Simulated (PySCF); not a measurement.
C2H9NSi (SiH2Me(NHMe))

Input file:

```
{"job": {"kind": "nmr", "xc": "PBE0", "basis": "pcSseg-1"}, "charge": 0, "multiplicity": 1}
Si     0.560708     0.585552     0.235737
H      0.793699     0.512842     1.713804
H      1.925787     0.660039    -0.397740
C     -0.384764     2.131666    -0.240546
H      0.172144     3.026076     0.079898
H     -1.379025     2.155760     0.230150
H     -0.514947     2.198004    -1.332392
N     -0.372261    -0.805666    -0.210129
C     -0.034201    -2.158175     0.159164
H     -0.909652    -0.740637    -1.068075
H      0.680964    -2.654675    -0.526820
H      0.424849    -2.167029     1.160979
H     -0.932670    -2.795859     0.218160
```

Run with:

```sh
OMP_NUM_THREADS=1 python probes_run.py task.json out
```

Geometry: PBE0-D3(BJ)/def2-SVP.

These are results of PBE0/pcSseg-1, SCF density, gas phase, non-relativistic (PySCF 2.14.0), not measurements.

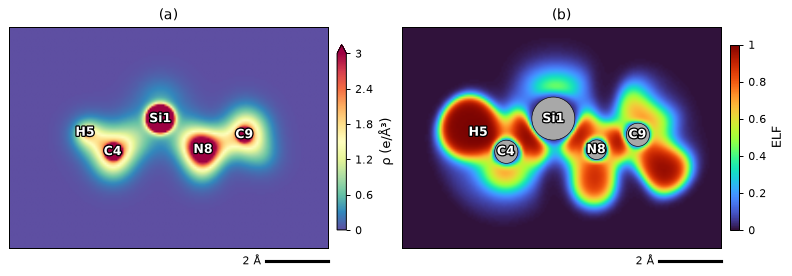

Figure 1. (a) total electron density; (b) ELF on the plane of atoms C4, Si1 and N8. Grey discs cover the atomic cores in the ELF map.

Describe what can be read from this map.

Answer. Atoms in the plane: Si, C, H and N. C–N (1.44 Å): the density is about 1.9 e/Å³ at the midpoint; the ELF peaks at about 0.90 between the atoms: a shared electron pair. Si–N (1.73 Å): ρ is about 1.1 e/Å³ halfway; the ELF peaks at about 0.90 between the atoms; a shared but strongly polarised pair. C–Si (1.87 Å): the density is about 0.96 e/Å³ at the midpoint; the ELF peaks at about 0.95 between the atoms (localised, covalent bonding). C–H (1.10 Å): ρ at the midpoint is about 1.9 e/Å³; the ELF climbs to about 1 towards the hydrogen, as it does in any bond to H (an ordinary covalent bond to hydrogen).

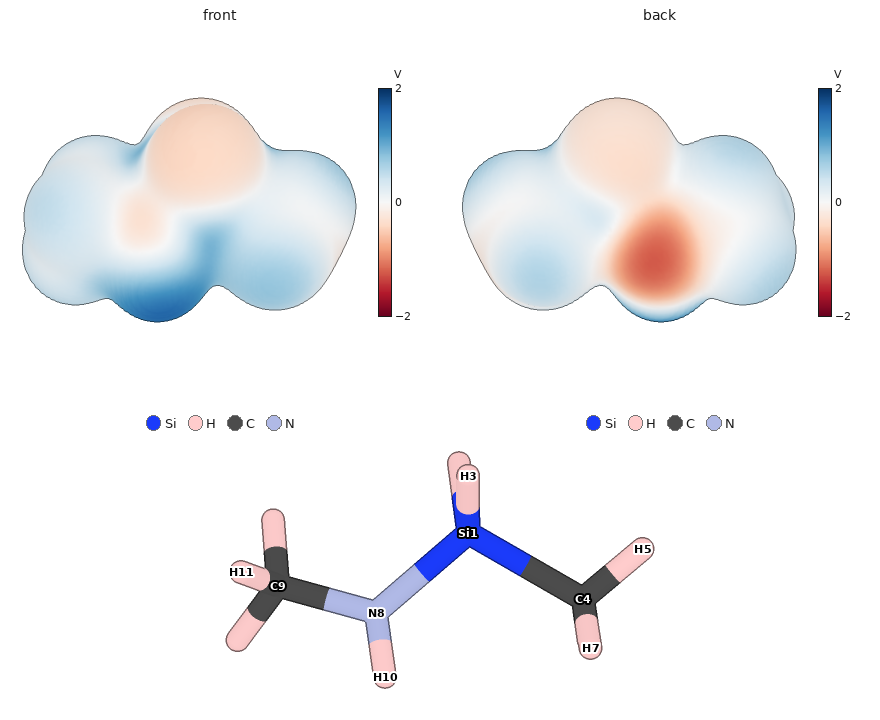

Figure 2. The molecular electrostatic potential painted on the density surface at 0.002 e/bohr³, seen from the front and from behind; red is negative and blue positive. The bare structure is drawn below in the same view.

Which sites attract a positive test charge, and which a negative one?

Answer. A positive charge is drawn to the negative regions and a negative charge to the positive ones. The most negative region (about −1.2 V) lies over N8, the most positive (about +1.5 V) over H10. N8 is a likely acceptor of a hydrogen bond.

What dipole moment does the calculation give?

Answer. Its dipole moment is 1.11 D.

The PBE0/pcSseg-1 NMR shielding run behind this (13 atoms in its input) took 15 s (wall time) on one thread of Arm Neoverse V1, with a peak memory of 0.56 GiB. The host was shared with other jobs.
